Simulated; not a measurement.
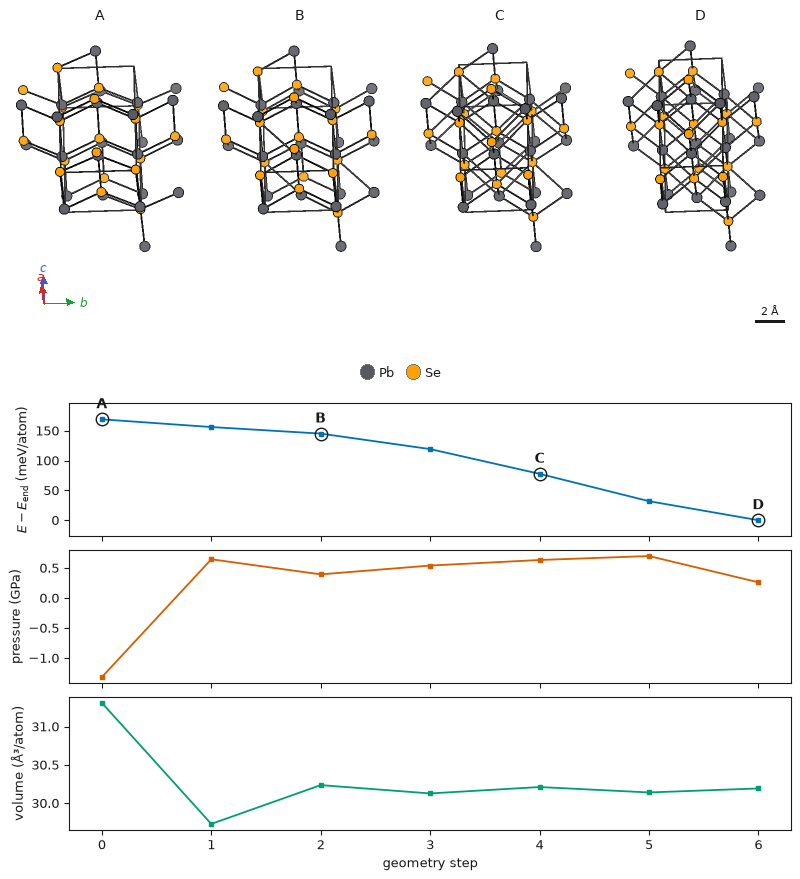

Frames of a relaxation of solid PbSe (a generated structure, set up in P1) (coarse preliminary run), marked on the history of the run. The picture is a ball-and-stick view of the cell of the calculation, seen from a free direction.

Theory: DFT PBE, scalar-relativistic, plane waves, PAW. (plane-wave cutoff 420 eV; k-point mesh 4 × 4 × 2; occupations gaussian; smearing width 0.1 eV; no spin polarisation; cell and atoms relaxed; force threshold 0.025 eV/Å; at most 60 steps)

Question: What happens along the run?

Answer: The run was cut off at its time limit before the relaxation converged, so the last structure is only a point on the way. After 6 geometry steps the energy has fallen by 169 meV per atom. Largest force component: 0.3 eV/Å at the start, 0.23 eV/Å at the end. Pressure: −1.32 GPa at the start and 0.26 GPa at the end. A Se atom moves most relative to the cell: 0.92 Å along [−1 0 −3]. By element the largest moves are Se 0.92 Å, Pb 0.32 Å. The drawn cell changes as follows: a 5.504 → 6.195 Å (+12.5 %), b 5.344 → 4.438 Å (−17.0 %), c 8.516 → 8.787 Å (+3.2 %), α 91.2° → 90.2°, β 89.8° → 90.2°; the volume changes by −3.6 %. Some distances before and after: Pb–Se 4.036 → 3.251 Å, Pb–Se 4.032 → 3.299 Å, Pb–Se 3.921 → 3.221 Å, Pb–Se 3.939 → 3.289 Å. Bond angles that change, for instance: Se–Pb–Se 125.9° → 171.6°, Pb–Se–Pb 125.9° → 171.6°, Pb–Se–Pb 127.6° → 171.6°. The space group stays P1 (No. 1). From step 0 to 2: Se atoms move most (0.25 Å), volume −3.4 %, energy −23.9 meV per atom. From step 2 to 4: Se atoms move most (0.33 Å), energy −67.4 meV per atom. From step 4 to 6: a Se atom moves most (0.39 Å), energy −77.7 meV per atom.

Run time: the PBE cell relaxation behind this (8 atoms in its input) was stopped at its time limit after 4.4 min of wall time on one thread of Arm Neoverse V1, with a peak memory of 0.57 GiB. Command: `dft run input.yaml --threads 1 --pin off --max-ram 2048MiB --backend cpu --events-out ev --progress --plain --runs-dir out`. The host was shared, so the time is rough. The program was a development build.
